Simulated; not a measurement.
# ZnO (4H polytype type): from bands to localised orbitals, part 2 of 4

Aim: build maximally localised Wannier functions for ZnO (4H polytype type) from several sets of trial orbitals, and check spreads and centres, and how well the models interpolate the bands. The runs, in order: PBE, anion s p, 6×6×2; PBE, anion s p, 12×12×2; PBE, anion p, 6×6×2; PBE, metal d and anion p, 6×6×2; PBE, metal d, 6×6×2; r2SCAN, anion s p, 6×6×2; r2SCAN, anion p, 6×6×2 (level, trial orbitals, Wannier mesh).

Plane waves, PAW.

**3. PBE, anion s p, 12×12×2**

Contents of input.yaml:

```yaml
crystal:
  lattice:
    - [3.2264991538, 0.0, 0.0]
    - [-1.6132495769, 2.7942302324, 0.0]
    - [0.0, 0.0, 10.472602147]
  atoms:
    - { symbol: Zn, position: [0.0, 0.0, -0.0006159373] }
    - { symbol: Zn, position: [0.3333333333, 0.6666666667, 0.2495637822] }
    - { symbol: Zn, position: [0.0, 0.0, 0.4993840627] }
    - { symbol: Zn, position: [0.6666666667, 0.3333333333, 0.7495637822] }
    - { symbol: O, position: [0.0, 0.0, 0.1881525679] }
    - { symbol: O, position: [0.3333333333, 0.6666666667, 0.4378995872] }
    - { symbol: O, position: [0.0, 0.0, 0.6881525679] }
    - { symbol: O, position: [0.6666666667, 0.3333333333, 0.9378995872] }
kpoints:
  mp_grid: { grid: [9, 9, 2] }
  band_path:
    path:
      - [[0.0, 0.0, 0.0], [0.5, 8.271794068512e-17, 4.43268853986e-34], [0.3333333333333, 0.3333333333333, -3.034402115482e-34], [0.0, 0.0, 0.0], [4.974268723889e-51, -1.495158469479e-50, 0.5], [0.5, 8.271794068512e-17, 0.5], [0.3333333333333, 0.3333333333333, 0.5], [4.974268723889e-51, -1.495158469479e-50, 0.5]]
      - [[0.5, 8.271794068512e-17, 0.5], [0.5, 8.271794068512e-17, 4.43268853986e-34]]
      - [[0.3333333333333, 0.3333333333333, 0.5], [0.3333333333333, 0.3333333333333, -3.034402115482e-34]]
    npoints: 10
hamiltonian:
  xc: pbe
scf:
  occupations: { method: fixed }
  n_extra_bands: 6
output:
  forces: false
  stress: false
  eigenvalues: true
  wannier:
    kmesh: [12, 12, 2]
    projections: [{ species: O, l: s, shell: 2 }, { species: O, l: p, shell: 2 }]
    minimise: true
    write_hr: true
    conv_tol: 1.0e-08
    max_iter: 3000
```

Command:

```console
dft run input.yaml --threads 4 --pin off --max-ram 5529MiB --backend cpu --events-out ev --progress --plain --runs-dir out
```

Log:

```text
Warning: RAYON_NUM_THREADS=4 ignored (pool sized by the plan → 4); use --threads N
scf.n_extra_bands = 6 over 36 filled bands (N_el = 72.0): the run solves 42 bands
Engine: dft, aarch64-unknown-linux-gnu
Pseudopotentials: kind: paw
Pseudopotential: Zn, paw, valence charge 12, recommended cutoff 420 eV (normal), Zn.paw
Pseudopotential: O, paw, valence charge 6, recommended cutoff 420 eV (normal), O.paw
Functional definition: PBE
  parameter kappa = 0.804
  parameter beta = 0.06672455060314922
  exchange = pbe_x(kappa = kappa, mu = beta*pi^2/3)
  correlation = pbe_c(beta = beta)
Crystal: 8 atoms, lattice volume = 94.417 Å³
Basis set: ecut = 420 eV, 1907 PW (Γ)
Bands: 42, of which v1, the nominal top of the filled ones, is band 36 counted from 1 (35 counted from 0)
Symmetry: 12 space group operations
Space group: P63mc (ITA 186), of the structure as read, at distance tolerance 4.6e-5 Å
k-points: 24 of 162
Non-local potential: Zn, projectors of the file, l = 0: 2, l = 1: 2, l = 2: 3, l = 3: 1
Non-local potential: O, projectors of the file, l = 0: 2, l = 1: 2, l = 2: 1
PAW form: soft (Blöchl's): semilocal exchange-correlation on the pseudo side does not see the compensation charge
PAW one-centre angular grid: Zn, 590 points (default); XC on 64 Gauss nodes
PAW one-centre angular grid: O, 110 points (default); XC on 64 Gauss nodes
Initial density: superposition of atomic densities (neutral atoms: chi_scale 0, normalization atom), corrected by the library's trained network
Initial wavefunctions: pseudopotential atomic-orbital guess
Functional: x = pbe(κ = 0.804, μ = 0.2195149727645171), c = pbe(β = 0.06672455060314922)
SCF iter   1: F=—  HF=-15547.277390 eV  |F-HF|=—  |Δ(HF+E_count)|=         —  Δρ=6.96e-4  dr2=2.17e-4  ethr=1.77e-3  ⟨swp⟩=5.0  Hψ=3230  notcnv=0  defer=86
preconditioner: auto → Resta (q_TF=auto, 2.608 Å⁻¹)  ε∞=8.3  [insulator: Δε(μ)=0.750 eV  Ē_g=12.023 eV  n_scr=38 (ndim 8)  ℏωp=32.4 eV  f_vac=0.024  ε∞_Penn≈8.3]
SCF iter   2: F=—  HF=-15547.280726 eV  |F-HF|=—  |Δ(HF+E_count)|=   3.34e-3  Δρ=4.91e-4  dr2=1.17e-4  ethr=3.01e-7  ⟨swp⟩=3.0  Hψ=2637  notcnv=0  defer=96
SCF iter   3: F=—  HF=-15547.280832 eV  |F-HF|=—  |Δ(HF+E_count)|=   1.06e-4  Δρ=2.84e-4  dr2=5.22e-5  ethr=1.62e-7  ⟨swp⟩=2.0  Hψ=1635  notcnv=0  defer=77
SCF iter   4: F=—  HF=-15547.280936 eV  |F-HF|=—  |Δ(HF+E_count)|=   1.03e-4  Δρ=1.67e-4  dr2=2.02e-5  ethr=7.26e-8  ⟨swp⟩=2.0  Hψ=1875  notcnv=0  defer=96
SCF iter   5: F=—  HF=-15547.280933 eV  |F-HF|=—  |Δ(HF+E_count)|=   3.18e-6  Δρ=5.10e-5  dr2=2.04e-6  ethr=2.81e-8  ⟨swp⟩=2.0  Hψ=1722  notcnv=0  defer=96
SCF iter   6: F=—  HF=-15547.280933 eV  |F-HF|=—  |Δ(HF+E_count)|=   1.30e-7  Δρ=1.95e-5  dr2=4.97e-7  ethr=2.83e-9  ⟨swp⟩=2.0  Hψ=1734  notcnv=0  defer=96
SCF iter   7: F=—  HF=-15547.280933 eV  |F-HF|=—  |Δ(HF+E_count)|=   1.29e-7  Δρ=1.44e-5  dr2=1.26e-7  ethr=6.91e-10  ⟨swp⟩=2.0  Hψ=1734  notcnv=0  defer=96
SCF iter   8: F=-15547.280933 eV  HF=-15547.280933 eV  |F-HF|=4.80e-9  |Δ(HF+E_count)|=   5.96e-8  Δρ=3.70e-6  dr2=1.16e-8  ethr=1.39e-10  ⟨swp⟩=9.0  Hψ=3671  notcnv=0
SCF 1 converged in 8 iterations: F = -15547.280933 eV  dr2 = 1.16e-8
NSCF: frozen V_eff on 93 k-points
NSCF: frozen V_eff on 41 k-points
the Wannier pass solved 41 of the 288 points of its mesh, and has the states at the others by symmetry: states obtained by the crystal's operations at points that were solved too leave a residual of 2.67e-13 eV (read by the count's bands and the next), within 1.11e-5 eV
SCF converged after 8 iterations
Free energy (F): -15547.280933 eV
Harris-Foulkes:  -15547.280933 eV  (|F-HF|=4.80e-9)
Internal energy: -15547.280933 eV  (E = F + TS)
E sigma→0 (E₀):  -15547.280933 eV
Fermi energy:    7.350893 eV
--- Per-component energies (eV) ---
  E_band       = 137.628717
  E_kinetic    = 1224.701283
  E_local      = -7971.680569  (includes V_loc(G=0)·N_el)
  E_nonlocal   = 2670.551844
  E_hartree    = 3276.239323
  E_xc         = -840.455115
  E_vxc        = -580.457079  (∫ρ·V_xc dr)
  E_paw        = -7960.595310  (= ΣΔE_a)
  E_vpaw       = -1757.974899  (= ΣTr[D̂ρ^β])
  E_aug_tail   = 0.008432  (compensation charges beyond the density's cutoff)
  E_ewald      = -5946.050822
  E_smearing   = -0.000000  (= −TS)
  E_closure    = 0.000000  (closes the sum)
  Σ components = -15547.280933   (vs F -15547.280933, Δ=0.00e0)
--- Band table (eV; the first three rows and the last of 24) ---
  k-point 0: bands = ["-10.7894", "-10.4532", "-10.4259", "-10.0663", "1.3599", "1.4012", "1.5772", "1.5772", "1.6002", "1.6486", "1.6662", "1.6662", "1.7178", "1.7178", "1.8060", "1.8060", "2.8452", "2.8452", "2.8634", "2.8634", "2.9482", "2.9482", "2.9944", "2.9944", "3.2566", "5.0537", "5.0914", "6.5421", "6.5421", "6.9416", "6.9416", "6.9667", "6.9667", "7.3079", "7.3509", "7.3509", "8.0998", "10.6665", "10.8299", "12.7516", "15.4355", "17.4146"]
  k-point 1: bands = ["-10.6893", "-10.6893", "-10.1780", "-10.1780", "1.4620", "1.4620", "1.5106", "1.5106", "1.6100", "1.6100", "1.6100", "1.6100", "1.7738", "1.7738", "1.7738", "1.7738", "2.8560", "2.8560", "2.8560", "2.8560", "2.9699", "2.9699", "2.9699", "2.9699", "3.8747", "3.8747", "6.3318", "6.3318", "6.6652", "6.6652", "6.6652", "6.6652", "7.2365", "7.2365", "7.2365", "7.2365", "9.2178", "9.2178", "12.1136", "12.1136", "16.0450", "16.0450"]
  k-point 2: bands = ["-10.7201", "-10.4007", "-10.3735", "-10.0348", "1.3263", "1.3639", "1.5141", "1.6156", "1.6350", "1.6787", "1.7132", "1.7400", "1.7645", "1.7659", "1.8204", "1.8632", "2.8052", "2.8236", "2.8732", "2.8809", "2.9431", "2.9436", "3.0011", "3.0456", "3.2457", "5.0500", "5.0838", "6.1200", "6.3796", "6.5259", "6.5925", "6.7272", "6.8185", "6.8434", "7.2266", "7.2636", "8.9692", "11.0437", "11.2010", "13.2616", "15.4014", "17.4167"]
  k-point 23: bands = ["-9.9314", "-9.9314", "-9.9032", "-9.9032", "1.5433", "1.5433", "1.7565", "1.7565", "1.8401", "1.8401", "2.1218", "2.1218", "2.4369", "2.4369", "2.5004", "2.5004", "2.7858", "2.7858", "2.8149", "2.8149", "3.0854", "3.0854", "3.1506", "3.1506", "3.3584", "3.3584", "3.7129", "3.7129", "4.3606", "4.3606", "5.0423", "5.0423", "5.7313", "5.7313", "5.9142", "5.9142", "14.7129", "14.7129", "15.1975", "15.1975", "15.2576", "15.2576"]
Wannier search: line search 1 of at most 3000: gauge-dependent spread (as the search counts it) 3.3922632 Å², largest recent change 6.3e-1 Å² and fall left 2.1e-2 Å² against conv_tol 1.0e-8 Å², 0 stops escaped
```

It took 14 s on 4 threads of Arm Neoverse V2, shared host; peak memory 0.67 GiB.

wannier.win names the bands that the functions span: 1-4, combinations of 5-36 (counted from 1; 36 are filled). Combinations are drawn from entangled bands, so such a model needn't follow any one band.

The head of wannier.spreads.toml:

```toml
omega_i_ang2 = 30.505567414349798
omega_d_ang2 = 0.02845797996798813
omega_od_ang2 = 1.239288701793589
omega_total_ang2 = 31.773314096111374
least_projectability = 0.7276493337738849
b_vectors_match_mmn = true
n_iter = 25
converged = true
rejected_fitted_steps = 1
```

The functions (centres in Å, on-site energies from the top of the filled bands):

| n | x | y | z | spread (Å²) | on-site (eV) | nearest atoms | distance (Å) |
| --- | --- | --- | --- | --- | --- | --- | --- |
| 1 | -0.340 | -0.196 | 2.107 | 2.078 | -6.247 | O5 | 0.42 |
| 2 | 0.343 | 2.061 | 4.733 | 1.874 | -6.188 | O6 | 0.42 |
| 3 | 0.340 | 0.196 | 7.344 | 2.078 | -6.247 | O7 | 0.42 |
| 4 | 1.271 | 0.734 | 9.969 | 1.874 | -6.188 | O8 | 0.42 |
| 5 | 0.000 | 0.000 | 1.561 | 2.025 | -6.216 | O5 | 0.41 |
| 6 | 0.340 | -0.196 | 2.107 | 2.078 | -6.247 | O5 | 0.42 |
| 7 | 0.000 | 0.392 | 2.107 | 2.078 | -6.247 | O5 | 0.42 |
| 8 | 0.000 | 1.863 | 4.171 | 2.007 | -6.231 | O6 | 0.41 |
| 9 | -0.343 | 2.061 | 4.733 | 1.874 | -6.188 | O6 | 0.42 |
| 10 | 0.000 | 1.467 | 4.733 | 1.874 | -6.188 | O6 | 0.42 |
| 11 | 0.000 | 0.000 | 6.797 | 2.025 | -6.216 | O7 | 0.41 |
| 12 | -0.340 | 0.196 | 7.344 | 2.078 | -6.247 | O7 | 0.42 |
| 13 | 0.000 | -0.392 | 7.344 | 2.078 | -6.247 | O7 | 0.42 |
| 14 | 1.613 | 0.931 | 9.408 | 2.007 | -6.231 | O8 | 0.41 |
| 15 | 1.956 | 0.734 | 9.969 | 1.874 | -6.188 | O8 | 0.42 |
| 16 | 1.613 | 1.327 | 9.969 | 1.874 | -6.188 | O8 | 0.42 |

Along the path each interpolated band stays within 0.00, 0.01, 0.01, 0.01, 0.44, 0.82, 0.75, 0.49, 0.29, 0.29, 0.24, 0.24 and so on, 0.32 at most for the rest, eV of the nearest computed level, from the lowest band up.

**4. PBE, anion p, 6×6×2**

Changes to input.yaml since step 3:

```diff
@@ -32,4 +32,4 @@
   wannier:
-    kmesh: [12, 12, 2]
-    projections: [{ species: O, l: s, shell: 2 }, { species: O, l: p, shell: 2 }]
+    kmesh: [6, 6, 2]
+    projections: [{ species: O, l: p, shell: 2 }]
     minimise: true
```

Command:

```console
dft run input.yaml --threads 4 --pin off --max-ram 5529MiB --backend cpu --events-out ev --progress --plain --runs-dir out
```

Log, shortened:

```text
Warning: RAYON_NUM_THREADS=4 ignored (pool sized by the plan → 4); use --threads N
scf.n_extra_bands = 6 over 36 filled bands (N_el = 72.0): the run solves 42 bands
[...]
[... 4 set-up lines as earlier in the session ...]
[...]
Crystal: 8 atoms, lattice volume = 94.417 Å³
Basis set: ecut = 420 eV, 1907 PW (Γ)
Bands: 42, of which v1, the nominal top of the filled ones, is band 36 counted from 1 (35 counted from 0)
[...]
SCF converged after 8 iterations
Free energy (F): -15547.280933 eV
[...]
E sigma→0 (E₀):  -15547.280933 eV
Fermi energy:    7.350893 eV
[...]
--- Band table (eV; the first three rows and the last of 24) ---
[...]
Wannier search: line search 1 of at most 3000: gauge-dependent spread (as the search counts it) 0.7128895 Å², largest recent change 1.9e-1 Å² and fall left 3.1e-4 Å² against conv_tol 1.0e-8 Å², 0 stops escaped
WARN: <dir> 12 periodic images of 12 elements of H(R) lie 4.88e-4 to 1.95e-3 Å beyond their element's nearest image, near the 9.77e-4 Å window within which an element is shared among its images; whether they share it moves the interpolated H(k) by 1.6e-2 eV (Frobenius norm, root mean [...]
```

Wall time 9.4 s (4 threads of Arm Neoverse V2, shared host); peak memory 0.47 GiB.

wannier.win names the bands that the functions span: combinations of 5-36 (counted from 1; 36 are filled). Combinations are drawn from entangled bands, so such a model needn't follow any one band.

The head of wannier.spreads.toml:

```toml
omega_i_ang2 = 25.165359817791483
omega_d_ang2 = 0.03443385886435971
omega_od_ang2 = 0.6735826835150223
omega_total_ang2 = 25.873376360170866
least_projectability = 0.7396209121459699
b_vectors_match_mmn = true
n_iter = 37
converged = true
rejected_fitted_steps = 1
```

The functions (centres in Å, on-site energies from the top of the filled bands):

| n | x | y | z | spread (Å²) | on-site (eV) | nearest atoms | distance (Å) |
| --- | --- | --- | --- | --- | --- | --- | --- |
| 1 | 0.026 | -0.015 | 1.841 | 2.294 | -2.549 | O5 | 0.13 |
| 2 | -0.074 | -0.095 | 2.037 | 2.190 | -2.525 | O5 | 0.14 |
| 3 | 0.046 | 0.112 | 2.037 | 2.190 | -2.525 | O5 | 0.14 |
| 4 | -0.027 | 1.878 | 4.448 | 2.257 | -2.491 | O6 | 0.14 |
| 5 | 0.078 | 1.965 | 4.671 | 2.003 | -2.481 | O6 | 0.15 |
| 6 | -0.049 | 1.744 | 4.671 | 2.003 | -2.481 | O6 | 0.15 |
| 7 | 0.026 | 0.015 | 7.077 | 2.294 | -2.548 | O7 | 0.13 |
| 8 | -0.074 | 0.095 | 7.274 | 2.190 | -2.525 | O7 | 0.14 |
| 9 | 0.046 | -0.111 | 7.274 | 2.190 | -2.525 | O7 | 0.14 |
| 10 | 1.640 | 0.916 | 9.684 | 2.257 | -2.491 | O8 | 0.14 |
| 11 | 1.535 | 0.830 | 9.907 | 2.003 | -2.481 | O8 | 0.15 |
| 12 | 1.662 | 1.050 | 9.907 | 2.003 | -2.481 | O8 | 0.15 |

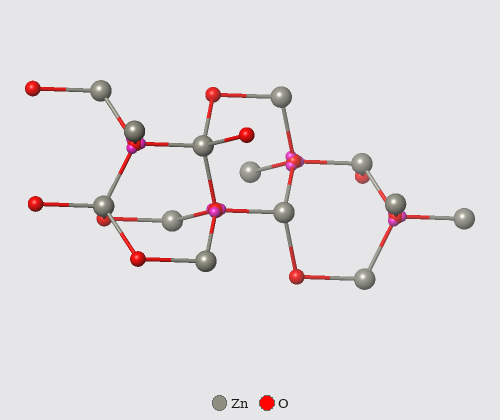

The centres of one cell as small magenta balls, with the atoms within 3.1 Å of them; no cell is drawn.

The largest hoppings ⟨m, 0|H|n, R⟩, one of each Hermitian pair (signs follow the phases of the functions):

| m | n | R | distance (Å) | t (eV) |
| --- | --- | --- | --- | --- |
| 9 | 9 | 1 1 0 | 3.23 | 0.656 |
| 3 | 3 | 0 1 0 | 3.23 | 0.656 |
| 2 | 2 | 1 0 0 | 3.23 | 0.656 |
| 8 | 8 | 1 0 0 | 3.23 | 0.656 |
| 5 | 5 | 1 0 0 | 3.23 | 0.648 |
| 12 | 12 | 0 1 0 | 3.23 | 0.648 |
| 11 | 11 | 1 0 0 | 3.23 | 0.648 |
| 6 | 6 | 0 1 0 | 3.23 | 0.648 |

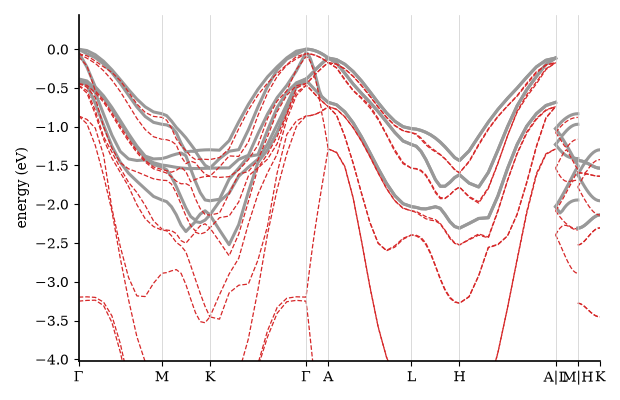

Computed bands near the gap (grey) and the bands interpolated from the model (red, dashed), from the top of the filled bands. Only the window of the computed bands is shown.

Along the path each interpolated band stays within 0.39, 0.87, 0.90, 0.65, 0.30, 0.30, 0.22, 0.30, 0.32, 0.31, 0.20, 0.16 eV of the nearest computed level, from the lowest band up.

**5. PBE, metal d and anion p, 6×6×2**

Changes to input.yaml since step 4:

```diff
@@ -33,3 +33,3 @@
     kmesh: [6, 6, 2]
-    projections: [{ species: O, l: p, shell: 2 }]
+    projections: [{ species: Zn, l: d, shell: 3 }, { species: O, l: p, shell: 2 }]
     minimise: true
```

Command:

```console
dft run input.yaml --threads 4 --pin off --max-ram 5529MiB --backend cpu --events-out ev --progress --plain --runs-dir out
```

Log, shortened:

```text
Warning: RAYON_NUM_THREADS=4 ignored (pool sized by the plan → 4); use --threads N
scf.n_extra_bands = 6 over 36 filled bands (N_el = 72.0): the run solves 42 bands
[...]
[... 4 set-up lines as earlier in the session ...]
[...]
Crystal: 8 atoms, lattice volume = 94.417 Å³
Basis set: ecut = 420 eV, 1907 PW (Γ)
Bands: 42, of which v1, the nominal top of the filled ones, is band 36 counted from 1 (35 counted from 0)
[...]
SCF converged after 8 iterations
Free energy (F): -15547.280933 eV
[...]
E sigma→0 (E₀):  -15547.280933 eV
Fermi energy:    7.350893 eV
[...]
--- Band table (eV; the first three rows and the last of 24) ---
[...]
Wannier search: line search 1 of at most 3000: gauge-dependent spread (as the search counts it) 0.5956214 Å², largest recent change 1.1e-1 Å² and fall left 2.0e-5 Å² against conv_tol 1.0e-8 Å², 0 stops escaped
WARN: <dir> 1198 periodic images of 1178 elements of H(R) lie 4.88e-4 to 1.95e-3 Å beyond their element's nearest image, near the 9.77e-4 Å window within which an element is shared among its images; whether they share it moves the interpolated H(k) by 1.5e-3 eV (Frobenius norm, root mean [...]
```

Wall time 11 s (4 threads of Arm Neoverse V2, shared host); peak memory 0.47 GiB.

wannier.win names the bands that the functions span: 5-36 (counted from 1; 36 are filled).

The head of wannier.spreads.toml:

```toml
omega_i_ang2 = 18.439483419040812
omega_d_ang2 = 0.003434180865897592
omega_od_ang2 = 0.5918982513725746
omega_total_ang2 = 19.034815851279284
least_projectability = 0.8123710186453611
b_vectors_match_mmn = true
n_iter = 57
converged = true
rejected_fitted_steps = 0
```

The functions (centres in Å, on-site energies from the top of the filled bands):

| n | x | y | z | spread (Å²) | on-site (eV) | nearest atoms | distance (Å) |
| --- | --- | --- | --- | --- | --- | --- | --- |
| 1 | 0.001 | 0.001 | -0.029 | 0.351 | -4.222 | Zn1 | 0.02 |
| 2 | -0.001 | 0.001 | 0.008 | 0.330 | -4.358 | Zn1 | 0.01 |
| 3 | 0.000 | -0.003 | 0.007 | 0.328 | -4.367 | Zn1 | 0.01 |
| 4 | -0.005 | 0.018 | -0.009 | 0.340 | -4.288 | Zn1 | 0.02 |
| 5 | 0.006 | -0.017 | -0.009 | 0.338 | -4.299 | Zn1 | 0.02 |
| 6 | -0.001 | 1.864 | 2.589 | 0.354 | -4.247 | Zn2 | 0.02 |
| 7 | 0.001 | 1.864 | 2.628 | 0.330 | -4.379 | Zn2 | 0.01 |
| 8 | 0.000 | 1.859 | 2.627 | 0.328 | -4.388 | Zn2 | 0.01 |
| 9 | 0.005 | 1.881 | 2.611 | 0.339 | -4.309 | Zn2 | 0.02 |
| 10 | -0.006 | 1.846 | 2.610 | 0.338 | -4.318 | Zn2 | 0.02 |
| 11 | -0.001 | -0.001 | 5.208 | 0.351 | -4.222 | Zn3 | 0.02 |
| 12 | 0.001 | -0.001 | 5.245 | 0.330 | -4.357 | Zn3 | 0.01 |
| 13 | 0.000 | 0.004 | 5.243 | 0.328 | -4.367 | Zn3 | 0.01 |
| 14 | 0.005 | -0.018 | 5.228 | 0.340 | -4.288 | Zn3 | 0.02 |
| 15 | -0.006 | 0.017 | 5.227 | 0.338 | -4.299 | Zn3 | 0.02 |
| 16 | 1.614 | 0.930 | 7.826 | 0.354 | -4.247 | Zn4 | 0.02 |
| 17 | 1.612 | 0.930 | 7.864 | 0.330 | -4.379 | Zn4 | 0.01 |
| 18 | 1.613 | 0.935 | 7.864 | 0.328 | -4.388 | Zn4 | 0.01 |
| 19 | 1.608 | 0.914 | 7.847 | 0.339 | -4.309 | Zn4 | 0.02 |
| 20 | 1.619 | 0.948 | 7.847 | 0.338 | -4.318 | Zn4 | 0.02 |
| 21 | 0.004 | -0.002 | 1.914 | 1.040 | -3.314 | O5 | 0.06 |
| 22 | -0.025 | -0.039 | 2.000 | 1.017 | -3.327 | O5 | 0.05 |
| 23 | 0.020 | 0.042 | 2.000 | 1.017 | -3.327 | O5 | 0.05 |
| 24 | 0.004 | 1.865 | 4.526 | 1.036 | -3.278 | O6 | 0.06 |
(8 more functions)

The largest hoppings ⟨m, 0|H|n, R⟩, one of each Hermitian pair (signs follow the phases of the functions):

| m | n | R | distance (Å) | t (eV) |
| --- | --- | --- | --- | --- |
| 6 | 24 | 0 0 0 | 1.94 | 1.156 |
| 16 | 30 | 0 0 0 | 1.94 | 1.156 |
| 1 | 21 | 0 0 0 | 1.94 | 1.144 |
| 11 | 27 | 0 0 0 | 1.94 | 1.143 |
| 14 | 26 | 0 0 0 | 1.94 | -0.844 |
| 9 | 23 | 0 0 0 | 1.94 | 0.835 |
| 19 | 29 | 1 1 0 | 1.94 | -0.834 |
| 20 | 28 | 0 0 0 | 1.93 | -0.786 |

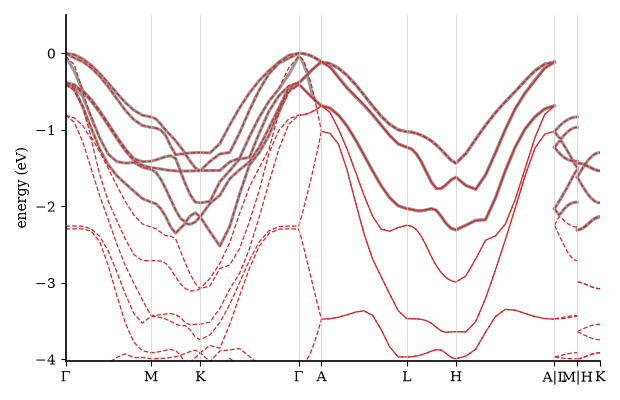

Computed bands near the gap (grey) and the bands interpolated from the model (red, dashed), from the top of the filled bands. Only the window of the computed bands is shown.

Along the path each interpolated band stays within 0.00, 0.00, 0.01, 0.00, 0.00, 0.00, 0.00, 0.00, 0.00, 0.00, 0.00, 0.01 and so on, 0.09 at most for the rest, eV of the nearest computed level, from the lowest band up.

(Continued in part 3 of 4.)
